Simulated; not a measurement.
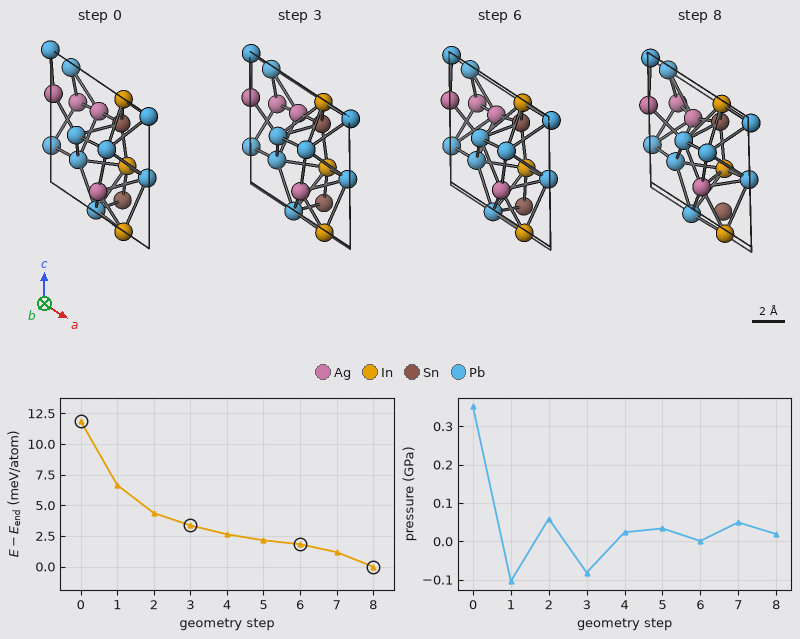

Frames of a relaxation of crystalline InAg2SnPb4 (a generated structure, set up in P1) (coarse preliminary run), marked on the history of the run. The picture is a ball-and-stick view of the cell of the calculation, reduced to other axes, seen along the b axis. Lengths and directions refer to the drawn axes.

Case: elements placed on the fcc lattice with unlike neighbours, relaxed further on a centred mesh.

Method: DFT PBE, scalar-relativistic, plane waves, PAW. (plane-wave cutoff 420 eV; k-point mesh 4 × 3 × 3; occupations gaussian; smearing width 0.1 eV; no spin polarisation; cell and atoms relaxed; force threshold 0.04 eV/Å; at most 25 steps)

What happens along the run?

The run was cut off at its time limit before the relaxation converged, so the last structure is only a point on the way. The atom that moves furthest relative to the cell is an Ag atom (0.68 Å along [−1 −2 −3]). Largest moves by element: Ag 0.68 Å, Sn 0.66 Å, Pb 0.64 Å, In 0.61 Å. The volume changes by +0.8 %, with a 8.413 → 8.433 Å (+0.2 %), b 8.433 → 8.687 Å (+3.0 %), c 8.477 → 8.334 Å (−1.7 %), α 95.3° → 100.1°, β 117.5° → 116.5°, γ 115.9° → 114.0°. Among the contacts that change: Ag–Pb 4.445 → 3.406 Å, In–Sn 3.306 → 4.326 Å, Ag–In 4.234 → 3.284 Å, Pb–Pb 3.530 → 4.398 Å. Bond angles that change, for instance: In–Pb–Pb 83.6° → 112.9°, Ag–Pb–In 130.0° → 107.6°, Ag–Pb–In 79.4° → 57.0°. The space group stays P1 (No. 1). After 8 geometry steps the energy has fallen by 11.9 meV per atom. Largest force component: 0.25 eV/Å at the start, 0.15 eV/Å at the end. The pressure goes from 0.35 to 0.02 GPa. From step 0 to 3: Pb atoms move most (0.22 Å), volume +0.8 %, energy −8.5 meV per atom. From step 3 to 6: a Sn atom moves most (0.24 Å), energy −1.5 meV per atom. From step 6 to 8: Ag and In atoms move most (0.36 Å), energy −1.8 meV per atom.

```csv
step,"E − E(0), meV/atom","largest force component, eV/Å","pressure, GPa","volume, Å³/atom"
0,0.00,0.2467,0.35,27.862
1,-5.22,0.0704,-0.10,28.090
2,-7.51,0.0880,0.06,27.977
3,-8.51,0.0547,-0.08,28.072
4,-9.24,0.0544,0.02,28.022
5,-9.73,0.0374,0.03,28.031
6,-10.05,0.0296,0.00,28.050
7,-10.69,0.0817,0.05,28.036
8,-11.88,0.1486,0.02,28.072
```

Timing: the PBE cell relaxation behind this (16 atoms in its input) was stopped at its time limit after 8.1 min of wall time on 4 threads of Arm Neoverse V2, with a peak memory of 2.3 GiB. The command was `dft run input.yaml --threads 4 --pin off --max-ram 9216MiB --backend cpu --events-out ev --progress --plain --runs-dir out`. The host was shared with other jobs. The program was a development build.
